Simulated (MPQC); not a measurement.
# MP2/DZ (Dunning) run of H2S2

What is the energy difference between two shapes of H2S2 at MP2/DZ (Dunning)? 

Program for the calculation: MPQC 2.3.1.

9 further runs of the same task are left out: 1 that didn't finish, 8 set aside as unsound or not needed.

## 1. The molecule

The species is H2S2 (4 atoms), meant as a singlet with charge 0. The shape is that of a GFN2-xTB optimisation.

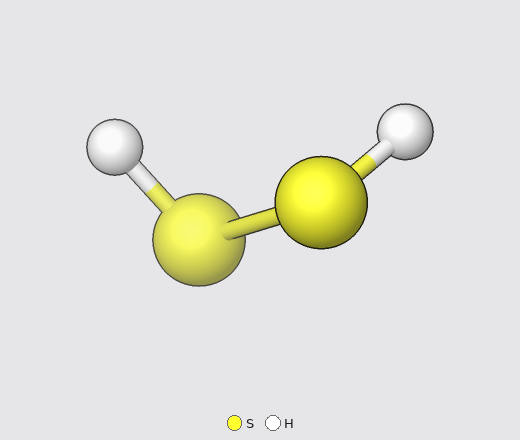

The structure, seen from a chosen angle (sulfur yellow, hydrogen white).

## 2. A single-point energy at MP2/DZ (Dunning)

The input, job.in:

```
% H2S2
molecule<Molecule>: (
   symmetry = c1
   unit = angstrom
   { atoms geometry } = {
      S  [ -0.427380 -0.511820 -0.893940 ]
      S  [ -0.422510 0.717510 0.740680 ]
      H  [ 0.706880 -0.077850 -1.459730 ]
      H  [ 0.143010 -0.127830 1.612990 ]
   }
)
basis<GaussianBasisSet>: (
   name = "DZ (Dunning)"
   molecule = $:molecule
)
mpqc: (
   checkpoint = no
   savestate = no
   restart = no
   do_energy = yes
   do_gradient = no
   optimize = no
   mole<MBPT2>: (
      molecule = $:molecule
      basis = $:basis
      memory = 1000000000
      method = mp
      nfzc = 10
      reference<CLHF>: (
         molecule = $:molecule
         basis = $:basis
         total_charge = 0
         memory = 1000000000
         print_evals = yes
         maxiter = 80
         guess_wavefunction<CLHF>: (
            molecule = $:molecule
            total_charge = 0
            memory = 1000000000
            value_accuracy = 1e-3
            basis<GaussianBasisSet>: (
               name = "STO-3G"
               molecule = $:molecule
            )
         )
      )
   )
)
```

Run with:

```sh
$ mpqc job.in > job.out
```

Standard output:

```text
MPQC: Massively Parallel Quantum Chemistry
[...]
      CLSCF::init: total charge = 0
[...]
      nbasis = 20
[...]
      iter     1 energy = -787.0847881883 delta = 5.85758e-01
[...]
  LUMO is    18   A =   0.101923
  total scf energy = -796.0776922050
[...]
  MP2 correlation energy [au]:         -0.115818621918
  MP2 energy [au]:                   -796.193510826874
Value of the MolecularEnergy: -796.1935108269
[...]
        symmetry = c1
[...]
```

Run time: 3.9 s. Hardware: 1 thread of Intel Xeon at 2.50GHz (Skylake/Cascade Lake), shared host.

## 3. The distorted shape at the same level

The input, run.in:

```
% emacs should use -*- KeyVal -*- mode
molecule<Molecule>: (
  symmetry = c1
  unit = angstrom
  { atoms geometry } = {
    S  [ -0.406077      -0.533625      -0.866753 ]
    S  [ -0.417932       0.709720       0.761538 ]
    H  [ 0.705227      -0.087470      -1.448036 ]
    H  [ 0.162977      -0.126290       1.597827 ]
  }
)
basis<GaussianBasisSet>: (
  name = "DZ (Dunning)"
  molecule = $:molecule
)
mpqc: (
  checkpoint = no
  savestate = no
  restart = no
  do_energy = yes
  do_gradient = no
  optimize = no
  mole<MBPT2>: (
    molecule = $:molecule
    basis = $:basis
    memory = 1000000000
    method = mp
    nfzc = 10
    reference<CLHF>: (
      molecule = $:molecule
      basis = $:basis
      total_charge = 0
      memory = 1000000000
      print_evals = yes
      maxiter = 80
      guess_wavefunction<CLHF>: (
        molecule = $:molecule
        total_charge = 0
        memory = 1000000000
        value_accuracy = 1e-3
        basis<GaussianBasisSet>: (
          name = "STO-3G"
          molecule = $:molecule
        )
      )
    )
  )
)
```

Run with:

```sh
$ mpqc -o run.out run.in
```

Standard output:

```text
MPQC: Massively Parallel Quantum Chemistry
[...]
      CLSCF::init: total charge = 0
[...]
      nbasis = 20
[...]
      iter     1 energy = -787.0881395002 delta = 5.85547e-01
[...]
  LUMO is    18   A =   0.101019
  total scf energy = -796.0772660597
[...]
  MP2 correlation energy [au]:         -0.115319299581
  MP2 energy [au]:                   -796.192585359250
Value of the MolecularEnergy: -796.1925853592
[...]
        symmetry = c1
[...]
```

Wall time 3 s (1 thread of Intel Xeon at 2.50GHz (Skylake/Cascade Lake), shared host).

## 4. Results

Level: MP2/DZ (Dunning), 10 core orbitals frozen.

| quantity | value |
| --- | --- |
| first shape: total energy | -796.19351 Eh |
| first shape: HOMO energy (Hartree–Fock orbitals) | -10.66 eV |
| first shape: LUMO energy (Hartree–Fock orbitals) | 2.77 eV |
| first shape: HOMO–LUMO gap (Hartree–Fock orbitals) | 13.43 eV |
| first shape: correlation energy (10 core orbitals frozen) | -115.8 mEh |
| distorted shape: total energy | -796.19259 Eh |
| distorted shape: HOMO energy (Hartree–Fock orbitals) | -10.66 eV |
| distorted shape: LUMO energy (Hartree–Fock orbitals) | 2.75 eV |
| distorted shape: HOMO–LUMO gap (Hartree–Fock orbitals) | 13.41 eV |
| distorted shape: correlation energy (10 core orbitals frozen) | -115.3 mEh |
| energy change with the atoms displaced | 0.025 eV |

**Reading.** With the atoms displaced the energy rises by 0.03 eV (2.4 kJ/mol). The first shape isn't relaxed at this level, so the change isn't measured from a minimum.
